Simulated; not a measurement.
C2H6Si (charge −1): geometry relaxation

System: C2H6Si, charge −1, multiplicity 2.
Method: r2SCAN/def2-SVP, UKS.

The geometry comes from this level: PBE0-D4/def2-TZVP. Figures and captions count atoms from 1; the log counts them from 0 in places.

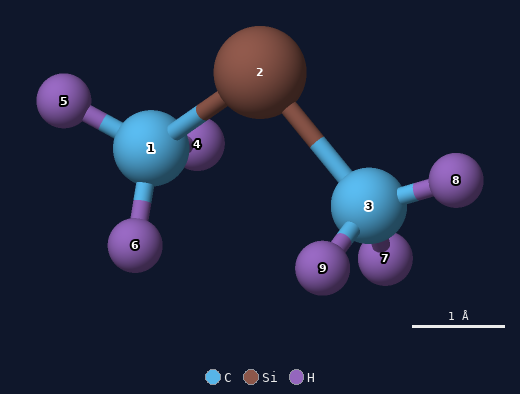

**Figure 1.** The structure as given in the input (ball-and-stick view, seen at a tilt; atoms are numbered from 1 in the order of the input). Bond lengths as drawn: C–H 1.09 to 1.10 Å and C–Si 1.90 Å.

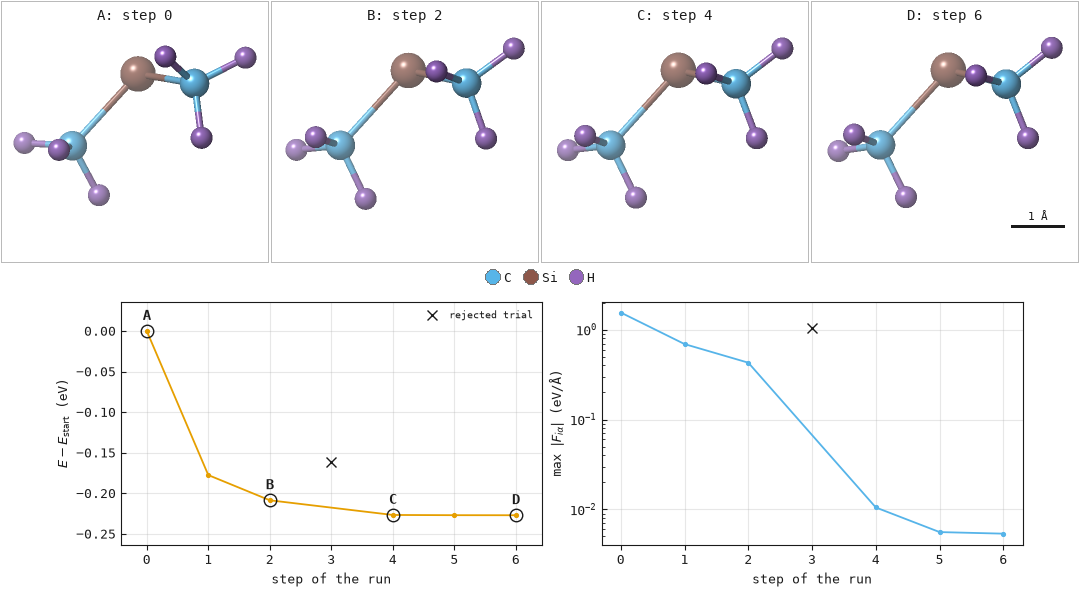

**Figure 2.** Frames of the relaxation (ball-and-stick view, seen at a tilt) above the curves, on which the letters mark them (the first geometry is step 0 here and step 1 in the log).

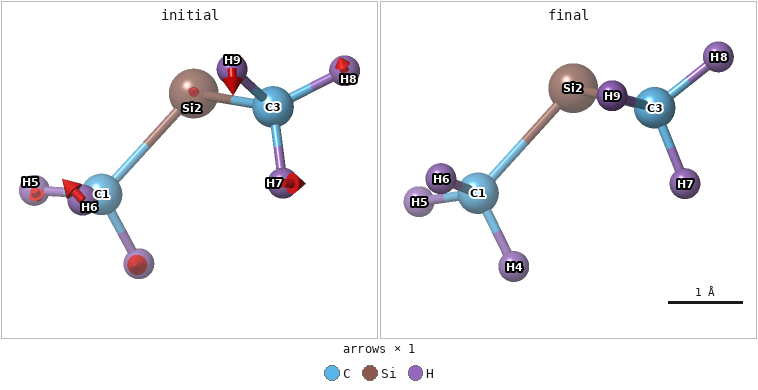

**Figure 3.** Before (left) and after (right) the relaxation, at one scale (ball-and-stick view, seen at a tilt). The red arrows give the displacements, at true length. The largest moves after the best rigid fit, 0.42 Å, are those of H6 and H7. By element the largest moves are H 0.42 Å, Si 0.11 Å, C 0.04 Å. Distances before and after: C1–Si2 1.896 → 1.985 Å, C1–H5 1.091 → 1.107 Å, C1–H4 1.102 → 1.112 Å. Among the angles that change: Si2–C1–H4 105.3° → 112.4°, C1–Si2–C3 97.8° → 93.7°, H5–C1–H6 109.8° → 106.7°. After 6 geometry steps the energy has fallen by 0.227 eV. The largest force component goes from 1.5 to 0.0054 eV/Å. The line search rejected the trial step at point 3 (counted from 0) and went back. (Atoms are counted from 1 in the order of the input.)

These pictures come from the run below.

### The input
```yaml
crystal:
  periodic: [false, false, false]
  atoms:
    - {symbol: C, position_ang: [-0.527400, 1.047300, -0.805300]}
    - {symbol: Si, position_ang: [0.896800, -0.199700, -0.912800]}
    - {symbol: C, position_ang: [0.601900, -1.069400, 0.746000]}
    - {symbol: H, position_ang: [-1.430700, 0.480400, -1.082200]}
    - {symbol: H, position_ang: [-0.439700, 1.875000, -1.511000]}
    - {symbol: H, position_ang: [-0.703500, 1.436700, 0.202600]}
    - {symbol: H, position_ang: [-0.455600, -1.193000, 1.001000]}
    - {symbol: H, position_ang: [1.117900, -2.026600, 0.837300]}
    - {symbol: H, position_ang: [1.028800, -0.397000, 1.507100]}
basis:
  gaussian: {orbitals: def2-SVP}
relax: {}
total_charge: -1
magnetization: {spin_polarized: true, initial_magnetization: 1}
hamiltonian: {xc: r2scan}
```

Launched with:
```bash
dft run run.yaml --threads 1 --pin off --max-ram 3480MiB --events-out events.jsonl --progress --plain --runs-dir runs
```

### What the program printed
```
The last accepted step is kept in runs//last_step.txt (removed where the run ends without a failure and the disk answers)
Functional definition: r2SCAN
  name "r2SCAN"
  parameter k0 = 0.174
  parameter k1 = 0.065
  parameter a1 = 4.9479
  exchange = r2scan_x(k0 = k0, k1 = k1, a1 = a1)
  correlation = r2scan_c
860 factors; their error is unknown
mean field evaluation 1: about -10037.6184 eV, gradient 2.9e1 eV
mean field evaluation 2: about -10033.6459 eV, gradient 3.9e1 eV
mean field evaluation 4: about -10041.9287 eV, gradient 6.5e-1 eV
mean field evaluation 8: about -10041.8864 eV, gradient 1.2e-1 eV
mean field evaluation 16: about -10041.8864 eV, gradient 4.5e-5 eV
mean field -10041.88644637 eV, -369.0325202689 hartree, gradient 4.5e-5 eV, S^2 0.760824; 0 other end points of the search recorded, 0 dependent functions left out
the calculation of the forces begins
reference -10041.88645656 eV, -369.0325206433 hartree; 17, 16 occupied and 59, 60 virtual orbitals, 860 factors
relax step   1: F+E_penalty+E_count = -10041.88644637 eV  Δ(F+E_penalty+E_count) = +0.000e0 eV  max|allowed force component| = 1.547e0 eV/Å  Δτ_max = 0.0000 Å  (30 SCF iters, accepted)
these checks for a lower state are left out or cut short: starts, cluster_reference, orbital_swaps, neighbouring_geometries, increment
860 factors; their error is unknown
mean field -10042.06400583 eV, -369.0390454588 hartree, gradient 2.3e-5 eV, S^2 0.760379; 0 other end points of the search recorded, 0 dependent functions left out
the calculation of the forces begins
reference -10042.06401613 eV, -369.0390458375 hartree; 17, 16 occupied and 59, 60 virtual orbitals, 860 factors
relax step   2: F+E_penalty+E_count = -10042.06400583 eV  Δ(F+E_penalty+E_count) = -1.776e-1 eV  max|allowed force component| = 6.901e-1 eV/Å  Δτ_max = 0.1950 Å  (30 SCF iters, accepted)
these checks for a lower state are left out or cut short: starts, cluster_reference, orbital_swaps, neighbouring_geometries, increment
860 factors; their error is unknown
mean field -10042.09508381 eV, -369.0401875536 hartree, gradient 2.4e-5 eV, S^2 0.760379; 0 other end points of the search recorded, 0 dependent functions left out
the calculation of the forces begins
reference -10042.09509427 eV, -369.0401879379 hartree; 17, 16 occupied and 59, 60 virtual orbitals, 860 factors
relax step   3: F+E_penalty+E_count = -10042.09508381 eV  Δ(F+E_penalty+E_count) = -3.108e-2 eV  max|allowed force component| = 4.284e-1 eV/Å  Δτ_max = 0.1750 Å  (31 SCF iters, accepted)
these checks for a lower state are left out or cut short: starts, cluster_reference, orbital_swaps, neighbouring_geometries, increment
860 factors; their error is unknown
mean field evaluation 32: about -10042.0950 eV, gradient 7.7e-2 eV
mean field -10042.04827774 eV, -369.0384674621 hartree, gradient 1.6e-5 eV, S^2 0.760136; 0 other end points of the search recorded, 0 dependent functions left out
the calculation of the forces begins
reference -10042.04828803 eV, -369.0384678404 hartree; 17, 16 occupied and 59, 60 virtual orbitals, 860 factors
relax step   4: F+E_penalty+E_count = -10042.04827774 eV  Δ(F+E_penalty+E_count) = +4.681e-2 eV  max|allowed force component| = 1.036e0 eV/Å  Δτ_max = 0.0883 Å  (32 SCF iters, rejected (line search))
these checks for a lower state are left out or cut short: starts, cluster_reference, orbital_swaps, neighbouring_geometries, increment
860 factors; their error is unknown
mean field -10042.11317181 eV, -369.0408522753 hartree, gradient 1.6e-5 eV, S^2 0.760326; 0 other end points of the search recorded, 0 dependent functions left out
the calculation of the forces begins
reference -10042.11318221 eV, -369.0408526573 hartree; 17, 16 occupied and 59, 60 virtual orbitals, 860 factors
relax step   5: F+E_penalty+E_count = -10042.11317181 eV  Δ(F+E_penalty+E_count) = -1.809e-2 eV  max|allowed force component| = 1.051e-2 eV/Å  Δτ_max = 0.0435 Å  (32 SCF iters, accepted)
these checks for a lower state are left out or cut short: starts, cluster_reference, orbital_swaps, neighbouring_geometries, increment
860 factors; their error is unknown
mean field -10042.11343732 eV, -369.0408620326 hartree, gradient 1.5e-5 eV, S^2 0.760325; 0 other end points of the search recorded, 0 dependent functions left out
the calculation of the forces begins
reference -10042.11344771 eV, -369.0408624142 hartree; 17, 16 occupied and 59, 60 virtual orbitals, 860 factors
relax step   6: F+E_penalty+E_count = -10042.11343732 eV  Δ(F+E_penalty+E_count) = -2.655e-4 eV  max|allowed force component| = 5.597e-3 eV/Å  Δτ_max = 0.0210 Å  (32 SCF iters, accepted)
these checks for a lower state are left out or cut short: starts, cluster_reference, orbital_swaps, neighbouring_geometries, increment
860 factors; their error is unknown
mean field -10042.11350617 eV, -369.0408645626 hartree, gradient 1.6e-5 eV, S^2 0.760319; 0 other end points of the search recorded, 0 dependent functions left out
the calculation of the forces begins
reference -10042.11351654 eV, -369.0408649439 hartree; 17, 16 occupied and 59, 60 virtual orbitals, 860 factors
relax step   7: F+E_penalty+E_count = -10042.11350617 eV  Δ(F+E_penalty+E_count) = -6.884e-5 eV  max|allowed force component| = 5.375e-3 eV/Å  Δτ_max = 0.0175 Å  (33 SCF iters, accepted)
860 factors; their error is unknown
mean field evaluation 64: about -10042.1564 eV, gradient 6.3e-1 eV
mean field -10042.11350617 eV, -369.0408645626 hartree, gradient 1.6e-5 eV, S^2 0.760319; 1 other end points of the search recorded, 0 dependent functions left out
the calculation of the forces begins
reference -10042.11351654 eV, -369.0408649439 hartree; 17, 16 occupied and 59, 60 virtual orbitals, 860 factors
Total energy: -10042.11351654 eV, -369.0408649439 hartree
Atom 0 at    -0.511874     1.083754    -0.803514 Å, force    -0.002267     0.002924     0.001160 eV/Å
Atom 1 at     0.977321    -0.215202    -0.992375 Å, force    -0.003741     0.000772     0.003809 eV/Å
Atom 2 at     0.591186    -1.106997     0.738600 Å, force    -0.001494    -0.001844     0.002806 eV/Å
Atom 3 at    -1.501848     0.584823    -0.721393 Å, force     0.004738     0.001841    -0.001298 eV/Å
Atom 4 at    -0.575796     1.775871    -1.665629 Å, force    -0.001701     0.000307     0.001702 eV/Å
Atom 5 at    -0.410294     1.715584     0.105462 Å, force    -0.000037    -0.002688    -0.005144 eV/Å
Atom 6 at    -0.432682    -1.538508     0.773825 Å, force     0.005375     0.001394    -0.000572 eV/Å
Atom 7 at     1.293079    -1.937687     0.947507 Å, force    -0.001523     0.000259     0.001747 eV/Å
Atom 8 at     0.659408    -0.407938     1.600216 Å, force     0.000650    -0.002964    -0.004211 eV/Å
Dipole moment:    -0.462139     0.100339     0.473110 e Å
```

### Trajectory as extended XYZ (Å, eV, eV/Å), 7 frames, from step=1 to step=7
```
9
Properties=species:S:1:pos:R:3:forces:R:3 step=1 energy=-10041.88645
C    -0.5274    1.0473   -0.8053   -0.6775  -0.1239   0.0528
Si    0.8968   -0.1997   -0.9128    1.5115  -0.3308  -1.5471
C     0.6019   -1.0694    0.7460   -0.0025   0.2671   0.6300
H    -1.4307    0.4804   -1.0822   -0.4338   0.0962  -0.0256
H    -0.4397    1.8750   -1.5110    0.0205   0.3880  -0.2271
H    -0.7035    1.4367    0.2026   -0.0865   0.3712   0.4419
H    -0.4556   -1.1930    1.0010   -0.5031  -0.2437   0.1652
H     1.1179   -2.0266    0.8373    0.1423  -0.4209   0.0633
H     1.0288   -0.3970    1.5071    0.0292  -0.0032   0.4466
9
Properties=species:S:1:pos:R:3:forces:R:3 step=2 energy=-10042.06401
C    -0.5116    1.0367   -0.7987   -0.6683   0.1958   0.1520
Si    0.9632   -0.2140   -0.9805    0.4379  -0.0949  -0.4469
C     0.5965   -1.0611    0.7283   -0.1609  -0.0192   0.6901
H    -1.4983    0.5073   -0.9070    0.2943   0.2428   0.0765
H    -0.4885    1.8188   -1.5806   -0.0735   0.0869   0.0314
H    -0.5441    1.5489    0.1998    0.0188  -0.0921  -0.3230
H    -0.4833   -1.3341    0.8698    0.3329   0.0162  -0.0371
H     1.1995   -1.9771    0.8730   -0.0458  -0.0601   0.0906
H     0.8550   -0.3716    1.5787   -0.1354  -0.2753  -0.2335
9
Properties=species:S:1:pos:R:3:forces:R:3 step=3 energy=-10042.09508
C    -0.5185    1.0844   -0.8225   -0.4221   0.0871   0.3500
Si    0.9700   -0.2149   -0.9867    0.0993  -0.0209  -0.1009
C     0.6099   -1.1103    0.7452   -0.3415   0.0779   0.4284
H    -1.5267    0.5809   -0.7988    0.3892   0.2035  -0.0074
H    -0.5552    1.8160   -1.6609    0.0453  -0.1428   0.1362
H    -0.4616    1.6858    0.1285   -0.0230  -0.2023  -0.3766
H    -0.4458   -1.4965    0.8183    0.4090   0.1185  -0.0206
H     1.2808   -1.9778    0.9372   -0.1050   0.1544  -0.0744
H     0.7357   -0.4139    1.6224   -0.0511  -0.2755  -0.3345
9
Properties=species:S:1:pos:R:3:forces:R:3 step=4 energy=-10042.04828 accepted=F
C    -0.5329    1.0814   -0.7764    1.0059  -0.2602  -0.9286
Si    0.9997   -0.2196   -1.0147   -0.5289   0.1146   0.5399
C     0.5662   -1.0947    0.7586    0.9131  -0.1572  -1.0357
H    -1.4874    0.5570   -0.7235   -0.5418  -0.2027   0.1002
H    -0.5598    1.7607   -1.6505   -0.1622   0.0916   0.0812
H    -0.4016    1.6875    0.1211   -0.0352   0.3085   0.4801
H    -0.4428   -1.5095    0.7592   -0.5296  -0.1841   0.0992
H     1.2802   -1.9238    0.9283   -0.0903  -0.0363   0.1780
H     0.6670   -0.3852    1.5805   -0.0310   0.3257   0.4857
9
Properties=species:S:1:pos:R:3:forces:R:3 step=5 energy=-10042.11317
C    -0.5173    1.0807   -0.8069   -0.0028   0.0087  -0.0097
Si    0.9747   -0.2152   -0.9904    0.0057  -0.0011  -0.0057
C     0.5954   -1.1038    0.7432    0.0076  -0.0098   0.0044
H    -1.5091    0.5810   -0.7591    0.0053   0.0044   0.0097
H    -0.5611    1.7891   -1.6573   -0.0023  -0.0042   0.0050
H    -0.4360    1.6953    0.1158   -0.0025  -0.0033  -0.0028
H    -0.4370   -1.5125    0.7950    0.0034   0.0033   0.0017
H     1.2822   -1.9510    0.9365   -0.0039   0.0054   0.0013
H     0.6968   -0.4101    1.6059   -0.0105  -0.0033  -0.0041
9
Properties=species:S:1:pos:R:3:forces:R:3 step=6 energy=-10042.11344
C    -0.5143    1.0826   -0.8056   -0.0011  -0.0013   0.0039
Si    0.9761   -0.2152   -0.9914    0.0054  -0.0012  -0.0056
C     0.5935   -1.1058    0.7407   -0.0031   0.0026   0.0011
H    -1.5048    0.5829   -0.7386   -0.0014  -0.0001  -0.0006
H    -0.5694    1.7827   -1.6618   -0.0010  -0.0016   0.0020
H    -0.4225    1.7053    0.1104    0.0022   0.0038  -0.0012
H    -0.4347   -1.5255    0.7838    0.0000  -0.0044  -0.0015
H     1.2880   -1.9444    0.9429   -0.0016   0.0021   0.0006
H     0.6765   -0.4088    1.6024    0.0006   0.0001   0.0013
9
Properties=species:S:1:pos:R:3:forces:R:3 step=7 energy=-10042.11351
C    -0.5119    1.0838   -0.8035   -0.0023   0.0029   0.0012
Si    0.9773   -0.2152   -0.9924   -0.0037   0.0008   0.0038
C     0.5912   -1.1070    0.7386   -0.0015  -0.0018   0.0028
H    -1.5018    0.5848   -0.7214    0.0047   0.0018  -0.0013
H    -0.5758    1.7759   -1.6656   -0.0017   0.0003   0.0017
H    -0.4103    1.7156    0.1055    0.0000  -0.0027  -0.0051
H    -0.4327   -1.5385    0.7738    0.0054   0.0014  -0.0006
H     1.2931   -1.9377    0.9475   -0.0015   0.0003   0.0017
H     0.6594   -0.4079    1.6002    0.0006  -0.0030  -0.0042
```

### Results in brief

```tsv
quantity	value
outcome	converged
total energy	−369.040865 hartree
basis functions	76
largest force	0.006 eV/Å
⟨S²⟩	0.760
SCF solution under orbital rotations	stable
hardware	1 thread of Arm Neoverse V1, 24 GiB of memory available, shared host
wall time	46 s
peak memory	0.19 GiB
```
